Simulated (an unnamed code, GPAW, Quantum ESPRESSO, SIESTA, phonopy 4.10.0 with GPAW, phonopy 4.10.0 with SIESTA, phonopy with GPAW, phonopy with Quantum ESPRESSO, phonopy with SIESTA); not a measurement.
# LaBS3 (Pm-3m): modes at Γ in several programs, part 2 of 2

Is this structure of LaBS3 (Pm-3m) stable at the zone centre, and do the programs agree?

Quantum ESPRESSO 7.5; DFT PBE, scalar-relativistic, plane waves, SSSP efficiency pseudopotentials (first level; the others are named where they enter).

So far, highest optical zone-centre mode (no LO-TO term) (cm⁻¹): step 5 (force constants by phonopy, Quantum ESPRESSO PBE (own cell)) 211.

The structure was built from a prototype and need not be the compound's stable phase.

### Step 7. Force constants by phonopy, SIESTA PBE SZP

Level of this step: DFT PBE, numerical atomic orbitals (SZP), PseudoDojo norm-conserving pseudopotentials converted to PSML (phonopy 4.10.0 with SIESTA).

phonons.py reads:

```python
import numpy as np
import phonopy

ph = phonopy.load('phonopy_disp.yaml', produce_fc=False, is_nac=False)
f = np.load('forces.npy')
ph.forces = f - f.mean(axis=1, keepdims=True)
ph.produce_force_constants()
ph.symmetrize_force_constants()
ph.run_qpoints([[0, 0, 0]])
print('THz', np.round(ph.qpoints.frequencies[0], 3))
ph.set_irreps([0, 0, 0], degeneracy_tolerance=0.05)
ph.show_irreps()
```

On the command line:

```sh
> python phonons.py
```

Log:

```text
THz [-13.617 -13.617 -13.617  -0.     -0.      0.      3.462   3.462   3.462
   4.101   4.101   4.101   7.538   7.538   7.538]

-------------------------------
  Irreducible representations
-------------------------------
q-point: [0. 0. 0.]
Point group: m-3m
Point group at q-point: m-3m

Original rotation matrices:

     1         2         3         4         5         6
 --------  --------  --------  --------  --------  --------
  1  0  0  -1  0  0   0 -1  0   0  1  0  -1  0  0   1  0  0
  0  1  0   0 -1  0   1  0  0  -1  0  0   0 -1  0   0  1  0
  0  0  1   0  0 -1   0  0  1   0  0 -1   0  0  1   0  0 -1

     7         8         9        10        11        12
 --------  --------  --------  --------  --------  --------
  0  1  0   0 -1  0   1  0  0  -1  0  0   0 -1  0   0  1  0
 -1  0  0   1  0  0   0 -1  0   0  1  0  -1  0  0   1  0  0
  0  0  1   0  0 -1   0  0 -1   0  0  1   0  0 -1   0  0  1

    13        14        15        16        17        18
 --------  --------  --------  --------  --------  --------
 -1  0  0   1  0  0   0  1  0   0 -1  0   0  0  1   0  0 -1
  0  1  0   0 -1  0   1  0  0  -1  0  0   1  0  0  -1  0  0
  0  0 -1   0  0  1   0  0 -1   0  0  1   0  1  0   0 -1  0

    19        20        21        22        23        24
 --------  --------  --------  --------  --------  --------
  0  0  1   0  0 -1   0  0  1   0  0 -1   0  0  1   0  0 -1
  0 -1  0   0  1  0  -1  0  0   1  0  0   0  1  0   0 -1  0
  1  0  0  -1  0  0   0 -1  0   0  1  0  -1  0  0   1  0  0

    25        26        27        28        29        30
 --------  --------  --------  --------  --------  --------
  0  0 -1   0  0  1   0  0 -1   0  0  1   0  0 -1   0  0  1
  1  0  0  -1  0  0   0 -1  0   0  1  0  -1  0  0   1  0  0
  0 -1  0   0  1  0  -1  0  0   1  0  0   0  1  0   0 -1  0

    31        32        33        34        35        36
 --------  --------  --------  --------  --------  --------
  0  0 -1   0  0  1   0  1  0   0 -1  0   1  0  0  -1  0  0
[...]
37        38        39        40        41        42
 --------  --------  --------  --------  --------  --------
[...]
43        44        45        46        47        48
 --------  --------  --------  --------  --------  --------
[...]
Transformation matrix:

 1.000  0.000  0.000
 0.000  1.000  0.000
 0.000  0.000  1.000

Rotation matrices after transformation matrix:

     E         i        C4        S4       C4^2       sgh
 --------  --------  --------  --------  --------  --------
[...]
C4        S4       C4^2       sgh       C2        sgd
 --------  --------  --------  --------  --------  --------
[...]
C4^2       sgh       C2        sgd       C3        S6
 --------  --------  --------  --------  --------  --------
[...]
C2        sgd       C3        S6        C4        S4
 --------  --------  --------  --------  --------  --------
[...]
C3        S6        C2        sgd       C3        S6
 --------  --------  --------  --------  --------  --------
[...]
C4        S4        C3        S6        C4        S4
 --------  --------  --------  --------  --------  --------
[...]
0  1  0   0 -1  0   0  0  1   0  0 -1   0  0  1   0  0 -1
  1  0  0  -1  0  0   1  0  0  -1  0  0   0 -1  0   0  1  0

    C3        S6        C2        sgd       C3        S6
 --------  --------  --------  --------  --------  --------
  0 -1  0   0  1  0  -1  0  0   1  0  0   0 -1  0   0  1  0
  0  0  1   0  0 -1   0  0  1   0  0 -1   0  0 -1   0  0  1
 -1  0  0   1  0  0   0  1  0   0 -1  0   1  0  0  -1  0  0

    C2        sgd       C3        S6        C4        S4
 --------  --------  --------  --------  --------  --------
 -1  0  0   1  0  0   0  1  0   0 -1  0   1  0  0  -1  0  0
  0  0 -1   0  0  1   0  0 -1   0  0  1   0  0 -1   0  0  1
  0 -1  0   0  1  0  -1  0  0   1  0  0   0  1  0   0 -1  0

Character table:

  1 ( -13.617): T1u
    ( 3,   0.0) ( 3, 180.0) ( 1,   0.0) ( 1, 180.0) ( 1, 180.0) ( 1,   0.0)
    ( 1,   0.0) ( 1, 180.0) ( 1, 180.0) ( 1,   0.0) ( 1, 180.0) ( 1,   0.0)
    ( 1, 180.0) ( 1,   0.0) ( 1, 180.0) ( 1,   0.0) ( 0,   0.0) ( 0,   0.0)
    ( 1, 180.0) ( 1,   0.0) ( 0,   0.0) ( 0,   0.0) ( 1,   0.0) ( 1, 180.0)
    ( 0,   0.0) ( 0,   0.0) ( 1, 180.0) ( 1,   0.0) ( 0,   0.0) ( 0,   0.0)
    ( 1,   0.0) ( 1, 180.0) ( 0,   0.0) ( 0,   0.0) ( 1,   0.0) ( 1, 180.0)
    ( 0,   0.0) ( 0,   0.0) ( 1, 180.0) ( 1,   0.0) ( 0,   0.0) ( 0,   0.0)
    ( 1, 180.0) ( 1,   0.0) ( 0,   0.0) ( 0,   0.0) ( 1,   0.0) ( 1, 180.0)

  4 (  -0.000): T1u
    ( 3,   0.0) ( 3, 180.0) ( 1,   0.0) ( 1, 180.0) ( 1, 180.0) ( 1,   0.0)
    ( 1,   0.0) ( 1, 180.0) ( 1, 180.0) ( 1,   0.0) ( 1, 180.0) ( 1,   0.0)
    ( 1, 180.0) ( 1,   0.0) ( 1, 180.0) ( 1,   0.0) ( 0,   0.0) ( 0,   0.0)
    ( 1, 180.0) ( 1,   0.0) ( 0,   0.0) ( 0,   0.0) ( 1,   0.0) ( 1, 180.0)
    ( 0,   0.0) ( 0,   0.0) ( 1, 180.0) ( 1,   0.0) ( 0,   0.0) ( 0,   0.0)
    ( 1,   0.0) ( 1, 180.0) ( 0,   0.0) ( 0,   0.0) ( 1,   0.0) ( 1, 180.0)
    ( 0,   0.0) ( 0,   0.0) ( 1, 180.0) ( 1,   0.0) ( 0,   0.0) ( 0,   0.0)
    ( 1, 180.0) ( 1,   0.0) ( 0,   0.0) ( 0,   0.0) ( 1,   0.0) ( 1, 180.0)

  7 (   3.462): T1u
[...]
10 (   4.101): T2u
[...]
13 (   7.538): T1u
    ( 3,   0.0) ( 3, 180.0) ( 1,   0.0) ( 1, 180.0) ( 1, 180.0) ( 1,   0.0)
    ( 1,   0.0) ( 1, 180.0) ( 1, 180.0) ( 1,   0.0) ( 1, 180.0) ( 1,   0.0)
    ( 1, 180.0) ( 1,   0.0) ( 1, 180.0) ( 1,   0.0) ( 0,   0.0) ( 0,   0.0)
    ( 1, 180.0) ( 1,   0.0) ( 0,   0.0) ( 0,   0.0) ( 1,   0.0) ( 1, 180.0)
    ( 0,   0.0) ( 0,   0.0) ( 1, 180.0) ( 1,   0.0) ( 0,   0.0) ( 0,   0.0)
    ( 1,   0.0) ( 1, 180.0) ( 0,   0.0) ( 0,   0.0) ( 1,   0.0) ( 1, 180.0)
    ( 0,   0.0) ( 0,   0.0) ( 1, 180.0) ( 1,   0.0) ( 0,   0.0) ( 0,   0.0)
    ( 1, 180.0) ( 1,   0.0) ( 0,   0.0) ( 0,   0.0) ( 1,   0.0) ( 1, 180.0)
```

Worked out from the results:

```yaml
highest_optical_zone_centre_mode_no_lo_to_term: 251.4 cm⁻¹
lowest_optical_zone_centre_mode: -454.2 cm⁻¹
```

No LO-TO term; unit eigenvectors of the mass-weighted matrix. The modes at Γ (shares of kinetic energy by element, %) (negative means imaginary):

```
mode  frequency (cm⁻¹)  symmetry  La %  B %  S %
   1            -454.2       T1u     0   84   16
   2            -454.2       T1u     0   84   16
   3            -454.2       T1u     0   84   16
   4               0.0       T1u    56    4   39
   5               0.0       T1u    56    4   39
   6               0.0       T1u    56    4   39
   7             115.5       T1u    43    8   49
   8             115.5       T1u    43    8   49
   9             115.5       T1u    43    8   49
  10             136.8       T2u     0    0  100
  11             136.8       T2u     0    0  100
  12             136.8       T2u     0    0  100
  13             251.4       T1u     0    3   96
  14             251.4       T1u     0    3   96
  15             251.4       T1u     0    3   96
```

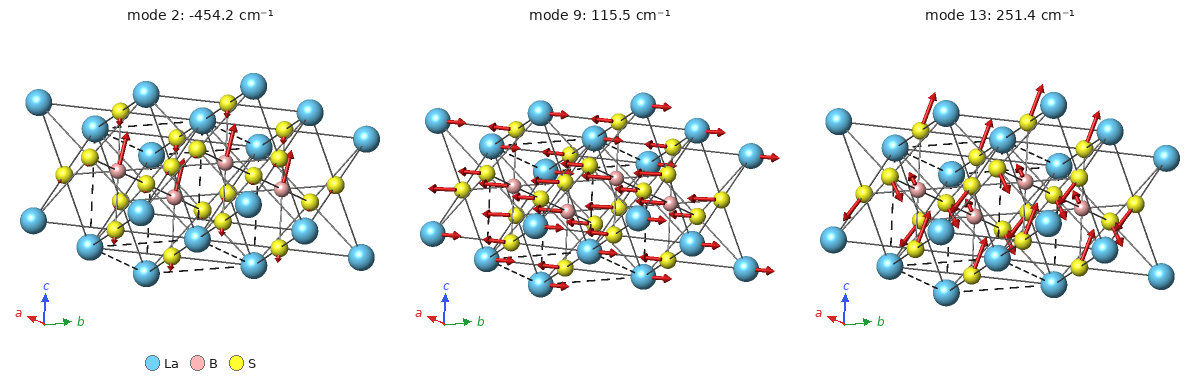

Displacement patterns of modes 2, 9 and 13 at Γ; arrows are exaggerated. 2×2×1 cells are drawn. Some periodic images of atoms are drawn too.

The highest optical mode goes from 211 cm⁻¹ in the first level to 251 cm⁻¹ in the same cell.

### Step 8. Side by side: Quantum ESPRESSO PBE SSSP efficiency 45 (own cell) and SIESTA PBE SZP

Both runs label their modes, so like is set beside like.

Numbers from this step:

| Quantity | Value |
| --- | --- |
| root-mean-square difference | 47.02 cm⁻¹ |
| largest difference | 79.17 cm⁻¹ |

Optical modes, paired by symmetry label. Frequencies side by side, by row:

```
q (reciprocal lattice)  mode  Quantum ESPRESSO PBE SSSP efficiency 45 (own cell) (cm⁻¹)  SIESTA PBE SZP (cm⁻¹)
                 0 0 0     1                                                     -533.4                 -454.2
                 0 0 0     2                                                     -533.4                 -454.2
                 0 0 0     3                                                     -533.4                 -454.2
                 0 0 0     7                                                      91.49                  115.5
                 0 0 0     8                                                      91.49                  115.5
                 0 0 0     9                                                      91.49                  115.5
                 0 0 0    10                                                      117.8                  136.8
                 0 0 0    11                                                      117.8                  136.8
                 0 0 0    12                                                      117.8                  136.8
                 0 0 0    13                                                        211                  251.4
                 0 0 0    14                                                        211                  251.4
                 0 0 0    15                                                        211                  251.4
```

The largest difference on the solved modes is 79.2 cm⁻¹, 15 % of the first level's largest frequency in size, on a mode that goes from 533i to 454i cm⁻¹.

### Step 9. Displaced cells, GPAW PBE dzp

Atomic orbitals (dzp) on a grid make a smaller and less complete basis than plane waves.

This step: DFT PBE, scalar-relativistic, numerical atomic orbitals (dzp), GPAW PAW setups (GPAW 26.7.0).

forces.py reads:

```python
import os
import numpy as np
from ase.io import read, write
from gpaw import GPAW, FermiDirac
from glob import glob
from ase.parallel import parprint, world

def calculator(label):
    return GPAW(mode='lcao', basis='dzp', h=0.14, xc='PBE', kpts={'size': (8, 8, 8), 'gamma': True},
                occupations=FermiDirac(0.1), convergence={'density': 1e-7}, maxiter=200, txt=label + '.txt')

forces = []
for name in sorted(glob('POSCAR-*')):
    atoms = read(name, format='vasp')
    atoms.calc = calculator(name.replace('POSCAR', 'disp'))
    forces.append(atoms.get_forces())
    parprint(name, 'energy', round(atoms.get_potential_energy(), 6), 'eV  largest force', round(float(abs(forces[-1]).max()), 5), 'eV/A', flush=True)
if world.rank == 0:
    np.save('forces.npy', np.array(forces))
```

POSCAR reads:

```
La B  S 
 1.0000000000000000
     4.4263910000000006    0.0000000000000000    0.0000000000000000
     0.0000000000000000    4.4263910000000006    0.0000000000000000
     0.0000000000000000    0.0000000000000000    4.4263910000000006
 La  B   S  
   1   1   3
Direct
  0.0000000000000000  0.0000000000000000  0.0000000000000000
  0.5000000000000000  0.5000000000000000  0.5000000000000000
  0.5000000000000000  0.5000000000000000  0.0000000000000000
  0.5000000000000000  0.0000000000000000  0.5000000000000000
  0.0000000000000000  0.5000000000000000  0.5000000000000000
```

displace.py reads:

```python
import phonopy
from phonopy.interface.calculator import read_crystal_structure, write_supercells_with_displacements

cell, info = read_crystal_structure('POSCAR', interface_mode='vasp')
ph = phonopy.Phonopy(cell, supercell_matrix=[1, 1, 1], primitive_matrix='P')
ph.generate_displacements(distance=0.02)
write_supercells_with_displacements('vasp', ph.supercell, ph.supercells_with_displacements)
ph.save('phonopy_disp.yaml')
print(len(ph.supercells_with_displacements), 'displaced supercells of', len(ph.supercell), 'atoms')
```

On the command line:

```sh
> python displace.py
> mpirun -n 4 gpaw python forces.py
```

Log:

```text
POSCAR-001 energy -25.971675 eV  largest force 0.07209 eV/A
POSCAR-002 energy -25.974151 eV  largest force 0.15594 eV/A
POSCAR-003 energy -25.973108 eV  largest force 0.10233 eV/A
```

Worked out from the results:

| Quantity | Value |
| --- | --- |
| net force left over, by displaced cell | 0.02503, 0.01064, 0.01402 eV/Å |

The largest force components lie between 0.072 and 0.16 eV/Å. The forces don't sum to zero: up to 0.025 eV/Å is left over, a ripple of the grid that the frequencies inherit.

### Step 10. From forces to phonons, GPAW PBE dzp

phonons.py is that of step 7.

On the command line:

```sh
> python phonons.py
```

Log:

```text
THz [-15.133 -15.133 -15.133  -0.     -0.      0.      2.814   2.814   2.814
   3.469   3.469   3.469   6.356   6.356   6.356]

-------------------------------
  Irreducible representations
-------------------------------
q-point: [0. 0. 0.]
Point group: m-3m
Point group at q-point: m-3m

Original rotation matrices:

     1         2         3         4         5         6
 --------  --------  --------  --------  --------  --------
  1  0  0  -1  0  0   0 -1  0   0  1  0  -1  0  0   1  0  0
  0  1  0   0 -1  0   1  0  0  -1  0  0   0 -1  0   0  1  0
  0  0  1   0  0 -1   0  0  1   0  0 -1   0  0  1   0  0 -1

     7         8         9        10        11        12
 --------  --------  --------  --------  --------  --------
[...]
13        14        15        16        17        18
 --------  --------  --------  --------  --------  --------
[...]
37        38        39        40        41        42
[...]
43        44        45        46        47        48
[...]
Transformation matrix:

 1.000  0.000  0.000
[...]
C2        sgd       C3        S6        C4        S4
[...]
C3        S6        C2        sgd       C3        S6
[...]
C4        S4        C3        S6        C4        S4
[...]
C3        S6        C2        sgd       C3        S6
 --------  --------  --------  --------  --------  --------
[...]
C2        sgd       C3        S6        C4        S4
 --------  --------  --------  --------  --------  --------
[...]
0  0 -1   0  0  1   0  0 -1   0  0  1   0  0 -1   0  0  1
  0 -1  0   0  1  0  -1  0  0   1  0  0   0  1  0   0 -1  0

Character table:

  1 ( -15.133): T1u
    ( 3,   0.0) ( 3, 180.0) ( 1,   0.0) ( 1, 180.0) ( 1, 180.0) ( 1,   0.0)
    ( 1,   0.0) ( 1, 180.0) ( 1, 180.0) ( 1,   0.0) ( 1, 180.0) ( 1,   0.0)
    ( 1, 180.0) ( 1,   0.0) ( 1, 180.0) ( 1,   0.0) ( 0,   0.0) ( 0,   0.0)
[...]
4 (  -0.000): T1u
[...]
7 (   2.814): T2u
[...]
10 (   3.469): T1u
[...]
13 (   6.356): T1u
[...]
( 0,   0.0) ( 0,   0.0) ( 1, 180.0) ( 1,   0.0) ( 0,   0.0) ( 0,   0.0)
    ( 1, 180.0) ( 1,   0.0) ( 0,   0.0) ( 0,   0.0) ( 1,   0.0) ( 1, 180.0)
```

Numbers from this step:

- highest optical zone-centre mode (no LO-TO term): 212 cm⁻¹
- lowest optical zone-centre mode: -504.8 cm⁻¹

No LO-TO term; unit eigenvectors of the mass-weighted matrix. Modes at Γ, with each element's share of the kinetic energy (negative means imaginary):

```
mode  frequency (cm⁻¹)  symmetry  La %  B %  S %
   1            -504.8       T1u     0   81   19
   2            -504.8       T1u     0   81   19
   3            -504.8       T1u     0   81   19
   4               0.0       T1u    56    4   39
   5               0.0       T1u    56    4   39
   6               0.0       T1u    56    4   39
   7              93.9       T2u     0    0  100
   8              93.9       T2u     0    0  100
   9              93.9       T2u     0    0  100
  10             115.7       T1u    43    9   48
  11             115.7       T1u    43    9   48
  12             115.7       T1u    43    9   48
  13             212.0       T1u     1    5   94
  14             212.0       T1u     1    5   94
  15             212.0       T1u     1    5   94
```

The highest optical mode goes from 211.0 cm⁻¹ in the first level to 212.0 cm⁻¹ in the same cell.

### Step 11. The two compared: Quantum ESPRESSO PBE SSSP efficiency 45 (own cell) and GPAW PBE dzp

Numbers from this step:

| Quantity | Value |
| --- | --- |
| root-mean-square difference | 22.23 cm⁻¹ |
| largest difference | 28.61 cm⁻¹ |

Optical modes, paired by symmetry label. Frequencies side by side, by row:

```
q (reciprocal lattice)  mode  Quantum ESPRESSO PBE SSSP efficiency 45 (own cell) (cm⁻¹)  GPAW PBE dzp (cm⁻¹)
                 0 0 0     1                                                     -533.4               -504.8
                 0 0 0     2                                                     -533.4               -504.8
                 0 0 0     3                                                     -533.4               -504.8
                 0 0 0     7                                                      91.49                115.7
                 0 0 0     8                                                      91.49                115.7
                 0 0 0     9                                                      91.49                115.7
                 0 0 0    10                                                      117.8                93.87
                 0 0 0    11                                                      117.8                93.87
                 0 0 0    12                                                      117.8                93.87
                 0 0 0    13                                                        211                  212
                 0 0 0    14                                                        211                  212
                 0 0 0    15                                                        211                  212
```

The largest difference on the solved modes is 28.6 cm⁻¹, 5.4 % of the first level's largest frequency in size, on a mode that goes from 533i to 505i cm⁻¹.

### Step 12. The ladder

Results are set side by side.

Optical modes at the zone centre, no LO-TO term. Levels:

```
                                             level  volume (Å³/atom)  highest (cm⁻¹)  median (cm⁻¹)  lowest optical (cm⁻¹)  imaginary modes
Quantum ESPRESSO PBE SSSP efficiency 45 (own cell)             17.34             211          104.6                 -533.4                3
                                    SIESTA PBE SZP             17.34           251.4          126.1                 -454.2                3
                                      GPAW PBE dzp             17.34             212          104.8                 -504.8                3
```

The highest mode spans 211.0 to 251.4 cm⁻¹ over the rows.

### Step 13. Summary of results

- space group after relaxation: Pm-3m
- highest and lowest optical mode, Quantum ESPRESSO PBE SSSP efficiency 45 (own cell): 211 and -533 cm⁻¹
- highest and lowest optical mode, SIESTA PBE SZP: 251 and -454 cm⁻¹
- highest and lowest optical mode, GPAW PBE dzp: 212 and -505 cm⁻¹
- highest optical zone-centre mode (no LO-TO term) (first level): 211.0 cm⁻¹

**Reading.** With Quantum ESPRESSO PBE the optical modes of LaBS3 at the zone centre run from 533i to 211 cm⁻¹, so the structure is a saddle point at this level. In the first level's cell, GPAW PBE dzp misses Quantum ESPRESSO PBE SSSP efficiency 45 by 4.2 %, and SIESTA PBE SZP, the farthest, misses it by 8.8 % of its largest frequency in size (root mean square). SIESTA PBE SZP and GPAW PBE dzp stand 7.2 % apart by the same measure. Imaginary modes count as negative numbers here; near zero a small change of the force constants moves a frequency far, so these shares overstate differences in soft modes and another measure could rank the levels otherwise. The levels ran on unlike k meshes (10×10×10 and 8×8×8), which enters the differences in a metal. The forces of GPAW PBE dzp don't sum to zero, a ripple of the grid, which takes part in the differences above. Every level has imaginary modes at the zone centre, so this structure is a saddle point. These are harmonic frequencies at zero temperature: anharmonic shifts and linewidths and thermal expansion are left out. Spin-orbit coupling is left out, which can matter for the heavy elements here. In a metal the frequencies hang on the k mesh and the smearing, most of all near Kohn anomalies. The structure is a hypothetical one, built on a prototype. The electrons are smeared by 0.1 eV in the forces, which acts like an electron temperature; in a metal or semimetal, modes can move by several per cent with it and with the k mesh.

[Host names and launcher messages were left out of these logs when they were recorded.]

[Logs are printed without paths, hosts, clocks, repeated set-up lines and the standing remarks that a program may print on its own settings, such as how far it seeks lower states.]

[Hosts, paths, dates, database ids (printed as entryN), source tags and the programs' standing remarks are cut or masked in the printed files.]
